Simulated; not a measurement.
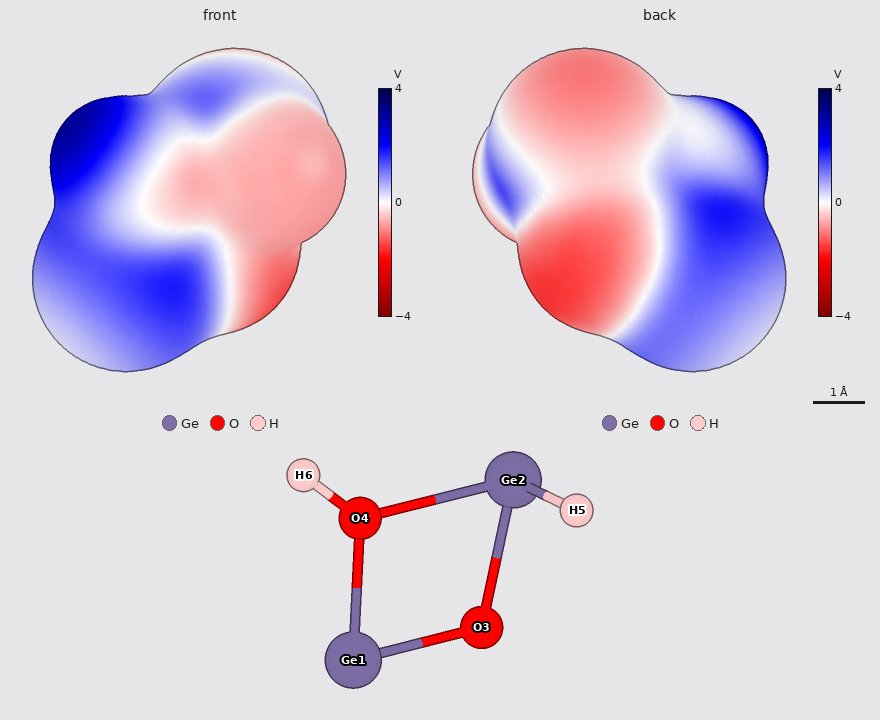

*Ge2H2O2 (SMILES [O+]1=[Ge-][OH+][GeH-]1). The electrostatic potential painted on the density surface at 0.002 e/bohr³, seen from the front and from behind; the colour scale runs from red (negative) to blue (positive). The bare structure is drawn below in the same view.*

Geometry: PBE0-D3(BJ)/def2-SVP.

All numbers below come from isolated molecule in a Gaussian basis; Kohn-Sham density functional theory, functional PBE0.

The calculation's input:

```
crystal:
  periodic: [false, false, false]
  atoms:
    - {symbol: Ge, position_ang: [0.953534, 1.059421, 0.213432]}
    - {symbol: Ge, position_ang: [-0.434064, -0.401078, -1.944151]}
    - {symbol: O, position_ang: [0.423197, 1.217059, -1.429123]}
    - {symbol: O, position_ang: [0.034464, -0.607476, 0.139252]}
    - {symbol: H, position_ang: [-1.909173, 0.109794, -1.567791]}
    - {symbol: H, position_ang: [0.056683, -1.352600, 0.750821]}
basis:
  gaussian:
    orbitals: def2-TZVPD
magnetization:
  spin_polarized: false
output: {forces: true, orbitals: {seedname: orbitals}}
hamiltonian:
  xc: pbe0
```

Launched as:

```sh
dft run input.yaml --threads 1 --pin off --max-ram 2610MiB --events-out events.jsonl --progress --plain --runs-dir runs
```

**Where is the surface potential most negative and most positive?**

The most negative region (about −1.6 V) lies over O3, the most positive (about +3.0 V) over H6. O3 is a likely acceptor of a hydrogen bond.

Cost: the run behind this (6 atoms in its input) took 14 s of wall time on one thread of Intel Xeon 6975P-C (Granite Rapids). The host was shared, so the time is rough. The program was a development build.
